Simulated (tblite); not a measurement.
C$_{6}$H$_{11}$FOSi: frequency calculation

C$_{6}$H$_{11}$FOSi, computed with GFN2-xTB harmonic vibrations, gas phase (tblite 0.8.0).

It belongs to a series of runs on one base structure; here: H on C replaced by CH2F.

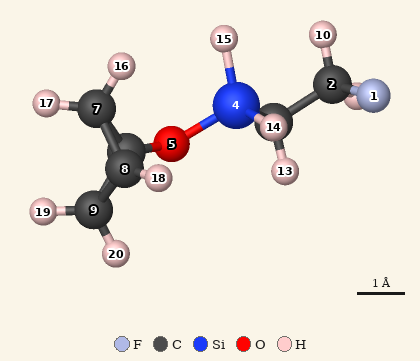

*The structure as given in the input (ball-and-stick view, seen at a tilt; atoms are numbered from 1 in the order of the input).*

**Input**
```
{"job": {"kind": "ir", "xc": "GFN2-xTB", "basis": "xTB"}, "charge": 0, "multiplicity": 1}
F      3.650382     0.713190     1.193271
C      3.593136    -0.087187     0.074122
C      2.262859    -0.804391    -0.001720
Si     0.821697     0.428491     0.017045
O     -0.443017    -0.559535    -0.256182
C     -1.758117    -0.265396    -0.290829
C     -2.510236     0.877943    -0.887276
C     -2.687373     0.528290     0.563142
C     -2.914926    -0.944458     0.361936
H      3.739820     0.577221    -0.782693
H      4.438588    -0.780151     0.151849
H      2.255792    -1.406300    -0.909233
H      2.185142    -1.492342     0.840528
H      0.695656     1.126709     1.296051
H      0.957323     1.411856    -1.065033
H     -1.942038     1.770078    -1.119603
H     -3.319288     0.677180    -1.582009
H     -2.583788     1.114226     1.448753
H     -3.749898    -1.272513    -0.248857
H     -2.696861    -1.602232     1.193700
```

The first line tells a small driver script what to run in tblite; the rest is the geometry in Å.

Machine: 1 CPU thread, shared host.

Command:
```bash
OMP_NUM_THREADS=1 python <driver script> task.json out
```

**Output**
```
mode    cm-1     km/mol
  1      19.8      2.23
  2      37.9      0.45
  3      60.9      2.70
  4      69.6      1.40
  5     111.7      2.57
  6     171.8      1.00
  7     220.4      2.03
  8     369.6      3.09
  9     397.4      1.66
 10     428.3      5.61
 11     441.9     12.54
 12     493.7     63.95
 13     614.6     39.86
 14     638.7     47.12
 15     706.6     23.57
 16     758.1    102.35
 17     773.6    151.85
 18     776.6     87.39
 19     811.4    162.89
 20     849.4    127.69
 21     876.7      1.69
 22     889.4     28.40
 23     933.1      0.51
 24     956.2     86.46
 25     973.6     20.10
 26    1023.1    101.86
 27    1024.1     33.41
 28    1065.0      0.61
 29    1070.9      0.01
 30    1088.7     47.37
 31    1094.3      1.87
 32    1116.3      1.60
 33    1161.6     10.00
 34    1206.9    123.66
 35    1211.1      7.50
 36    1291.4      7.74
 37    1293.7     13.68
 38    1336.9     16.71
 39    1437.4     88.23
 40    1456.3      3.79
 41    1460.0      0.41
 42    1468.5      0.41
 43    1553.5    146.04
 44    2211.0    346.51
 45    2274.5    171.18
 46    2930.5     52.05
 47    2954.5     35.42
 48    2994.2     41.35
 49    3002.6     10.91
 50    3004.8     75.77
 51    3007.4     18.19
 52    3060.0     47.37
 53    3064.4     21.99
 54    3194.7     18.31
```

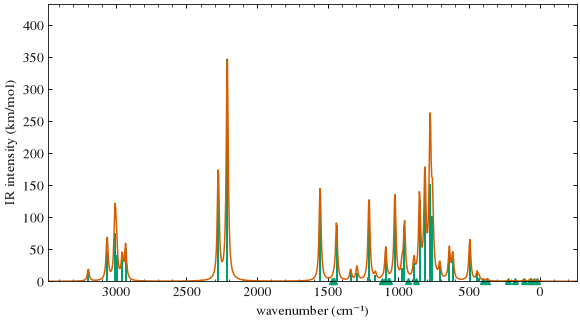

*Harmonic infrared spectrum, unscaled: sticks (degenerate modes added up, dark ones marked on the axis) with a Lorentzian envelope of 16 cm⁻¹ full width, scaled to the tallest stick.*

54 modes from 20 to 3195 cm⁻¹, none imaginary. The strongest line is at 2211 cm⁻¹ (347 km/mol).

**Key numbers**

| quantity | value |
| --- | --- |
| outcome | converged |
| total energy | −788.0860 eV |
| zero-point energy | 96.4090 kcal/mol |
| wall time | 0.67 s |
| peak memory | 0.18 GiB |

Hardware used: one thread of Arm Neoverse V2. The machine was shared with other jobs.
